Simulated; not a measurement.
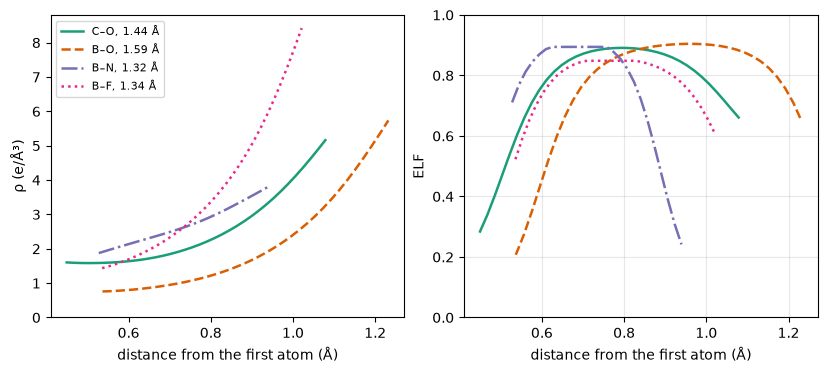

*CH$_{5}$BFNO. Total electron density and ELF along straight lines between neighbouring atoms. The curves leave out the atomic cores.*

The product side of a reaction path; geometry: PBE0-D4/def2-TZVP.

Method: RKS PBE0-D4/def2-TZVPP.

The calculation's input:

```
crystal:
  periodic: [false, false, false]
  atoms:
    - {symbol: B, position_ang: [-0.933801, 0.579289, -0.459507]}
    - {symbol: O, position_ang: [-0.193354, -0.649152, 0.225782]}
    - {symbol: C, position_ang: [1.011075, -0.420314, 0.977726]}
    - {symbol: N, position_ang: [-1.024834, 0.305706, -1.746216]}
    - {symbol: H, position_ang: [-0.040029, -1.120637, -0.618698]}
    - {symbol: F, position_ang: [-1.187272, 1.472702, 0.505269]}
    - {symbol: H, position_ang: [1.366266, -1.375402, 1.360474]}
    - {symbol: H, position_ang: [0.739561, 0.237612, 1.798813]}
    - {symbol: H, position_ang: [1.763778, 0.053348, 0.345649]}
    - {symbol: H, position_ang: [-1.501291, 0.916848, -2.389291]}
basis:
  gaussian: {orbitals: def2-TZVPP}
hamiltonian: {xc: pbe0, dispersion: d4}
output: {orbitals: {seedname: orbitals}}
```

Launched as:

```sh
dft run in.yaml --threads 4 --pin off --events-out ev --progress --plain --max-ram 9574MiB
```

**Compare the contacts.**

C–O (1.44 Å): the density is about 1.9 e/Å³ at the midpoint, with its minimum of 1.6 e/Å³ about 0.5 Å from C; the ELF peaks at about 0.90 between the atoms: a shared but strongly polarised pair.
B–O (1.59 Å): ρ is about 1.2 e/Å³ halfway; the ELF peaks at about 0.90 between the atoms; a shared but strongly polarised pair.
B–N (1.32 Å): ρ at the midpoint is about 2.3 e/Å³; the ELF peaks at about 0.90 between the atoms: a polar covalent bond.
B–F (1.34 Å): ρ is about 2.1 e/Å³ halfway; the ELF peaks at about 0.85 between the atoms, as expected for a shared but strongly polarised pair.

Time and hardware: the PBE0-D4/def2-TZVPP run behind this (10 atoms in its input) needed 1.8 s (wall time) on 4 threads of Arm Neoverse V1. The host was shared, so the time is rough. The program was a development build.
